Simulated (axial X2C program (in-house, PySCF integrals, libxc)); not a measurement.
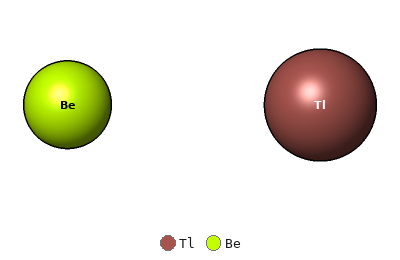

Figure 1. The molecule at the reference distance of 2.662 Å.

# Relativistic diatomic calculation, with input and output: TlBe

- system: TlBe, single determinant with Ω = 1/2.
- method: PBE0, two-component X2C with atomic mean-field Coulomb and Gaunt terms, Tl dyall-cv3z, Be dyall-cv3z (cores contracted) (axial X2C program (in-house, PySCF integrals, libxc))

**Input file**
```
{"zs": [81, 4], "q": 0, "bas": ["dyall-cv3z", "dyall-cv3z"], "levels": ["PBE0", "HF", "PBE50"], "cc": true, "r0": 2.46, "thr": -2.0, "nmax": 90, "npts": 10, "nst": 2, "ntry": 6}
```

The line is the task of a batch: nuclear charges, charge, bases, the levels to run, a first guess of the distance and further settings. This report covers PBE0 with spin-orbit coupling. The log is that of the reference distance 2.662 Å, started from orbitals converged before.

Launched within a batch (the task file carries these settings):
```bash
python <driver script> task.json out
```

**Output**
```
two-component X2C + atomic mean field  PBE0
basis functions 216  fitting functions 1117  grid points 5083
iter        total energy     max residual
   1     -20268.904010860     2.17e-05
   2     -20268.904010860     1.43e-06
converged
one-electron -27854.53895362  Coulomb 7929.78682565  exact exchange -95.82692271  xc functional -293.40610615  nuclear repulsion 64.40774468  atomic mean-field constant -19.32659871
```

**The points of the curve**

| R (Å) | E (hartree) | dipole (D; origin at the first atom, positive when the second is positive) | highest filled (eV) | lowest empty (eV) |
| --- | --- | --- | --- | --- |
| 2.502 | −20268.903137 | −0.48 | −4.36 | −2.38 |
| 2.582 | −20268.903855 | −0.56 | −4.29 | −2.35 |
| 2.662 | −20268.904011 | −0.64 | −4.24 | −2.31 |
| 2.755 | −20268.903679 | −0.75 | −4.18 | −2.28 |
| 2.848 | −20268.902958 | −0.84 | −4.13 | −2.25 |

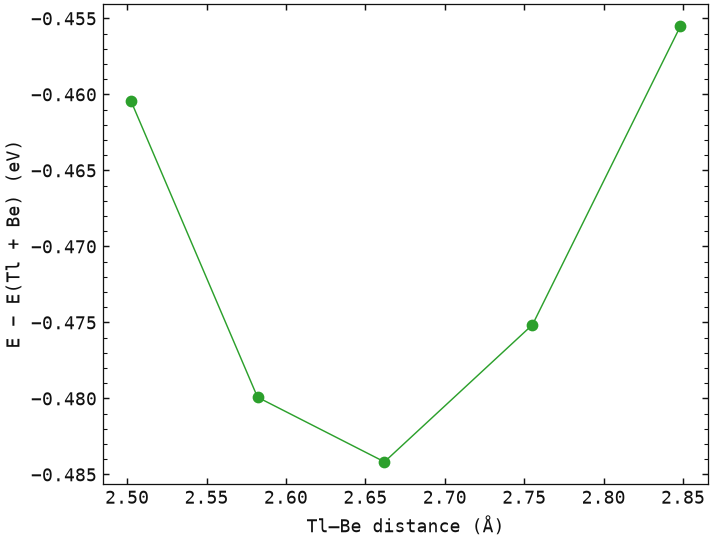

Figure 2. Energy at 5 bond lengths, for one set of occupations held fixed; the line joins the points. A polynomial of degree 3 through 5 points gives rₑ = 2.648 Å, ωₑ = 241.4 cm⁻¹ and Bₑ = 0.2784 cm⁻¹. The minimum lies 0.48 eV below Tl + Be, each computed as one determinant at the same level.

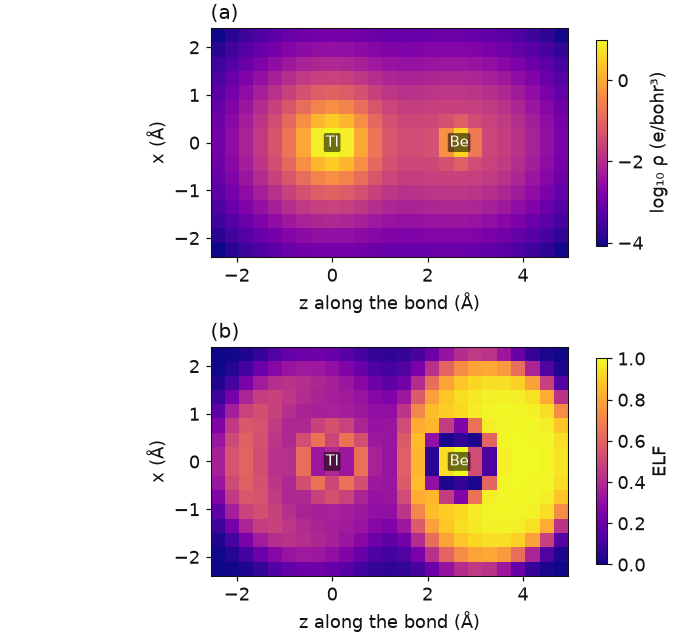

Figure 3. (a) electron density on a logarithmic scale; (b) electron localisation function, in a plane that holds the axis, at 2.66 Å, on points 0.3 Å apart (one half computed, the other mirrored); the structure near the nuclei is finer than these points.

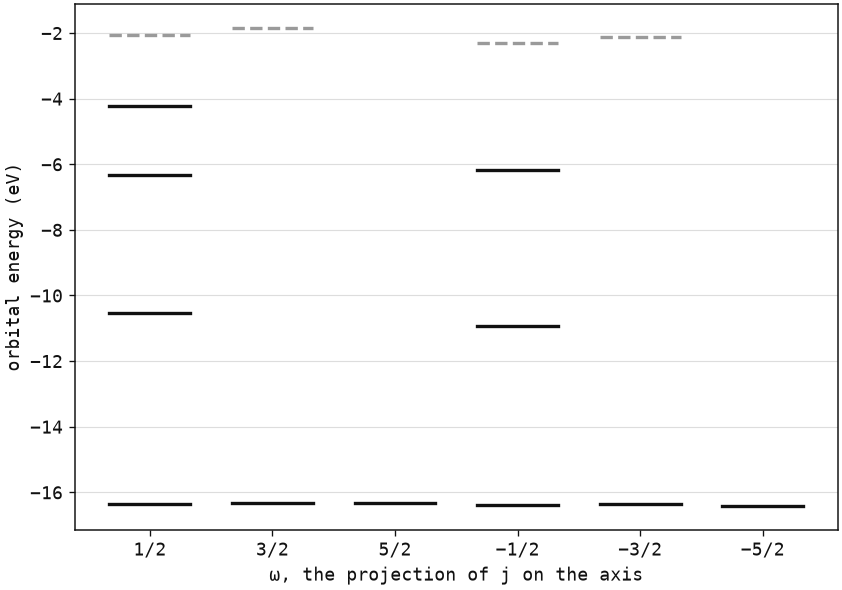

Figure 4. Orbital energies near the frontier at 2.66 Å, filled (solid) and empty (dashed). The highest filled spinor (1/2; 60 % Tl p, 32 % Be p) lies at −4.24 eV, the lowest empty one (−1/2; 57 % Tl p, 34 % Be p) at −2.31 eV.

**Key numbers**

| quantity | value |
| --- | --- |
| outcome | converged |
| bond length rₑ | 2.648 Å |
| ωₑ | 241.4 cm⁻¹ |
| energy at the minimum | −20268.90402 hartree |
| depth below the fragments | 0.48 eV |
| hardware | 1 thread of AMD EPYC (Zen 3), 24 GiB of memory available, shared host |
| wall time | 6.6 s |
| peak memory | 1 GiB |

**Notes**

Caveats: 5 of the 10 points asked for were kept.
